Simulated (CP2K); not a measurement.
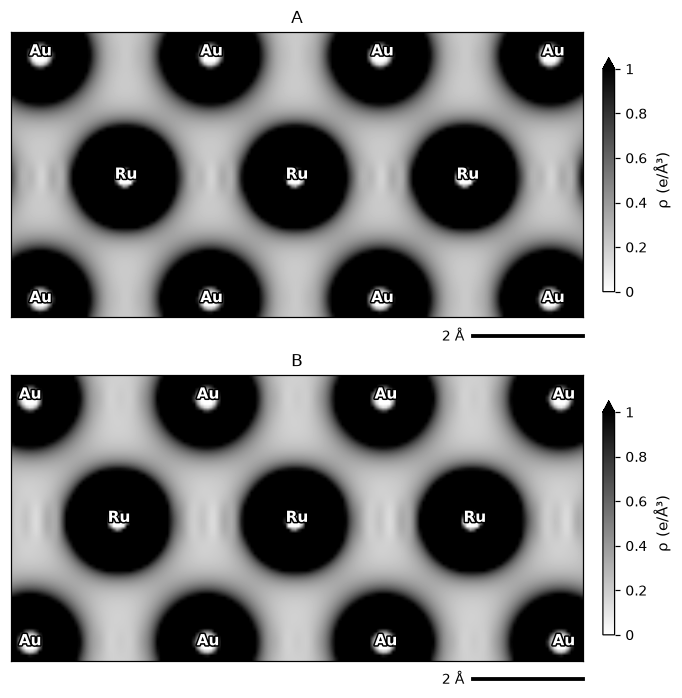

RuAu. The valence charge density (pseudo) of two cells that differ in size and shape, on the (11̄0) plane of each (indices in the axes of the calculation cell), at one length scale and on one colour scale: B has 16.2 Å³ an atom and A 15.5.

Space group P4/mmm; a generated structure, not necessarily the stable one.

Method: Kohn-Sham DFT of a periodic cell, PBE, GTH-PBE with UZH-TZVP basis (CP2K 2026.2).

The larger cell:

```yaml
crystal:
  lattice:
    - [3.16481, 0.00000, 0.00000]
    - [0.00000, 3.16481, 0.00000]
    - [0.00000, 0.00000, 3.22811]
  atoms:
    - { symbol: Ru, position: [0.00000, 0.00000, 0.00000] }
    - { symbol: Au, position: [0.50000, 0.50000, 0.50000] }
```

The smaller cell: a = 3.165 Å, b = 3.165 Å, c = 3.102 Å, α = 90.00°, β = 90.00°, γ = 90.00°.

> What does the compression do to the bonding and the properties?

From the larger cell to the smaller, the shortest Ru–Au contact goes from 2.76 to 2.72 Å, and the density at its midpoint from 0.35 to 0.37 e/Å³; the pressure goes from 1.0 to 10 GPa.

Time and hardware: of two timed runs behind this (PBE single point; inputs of 2 atoms), the shorter took 81 s of wall time and the longer 88 s, on one thread of Arm Neoverse V2. Launch command: `OMP_NUM_THREADS=1 cp2k.psmp -i ruau_scf.inp -o ruau_scf.out`. The hosts were shared, so the times are rough.
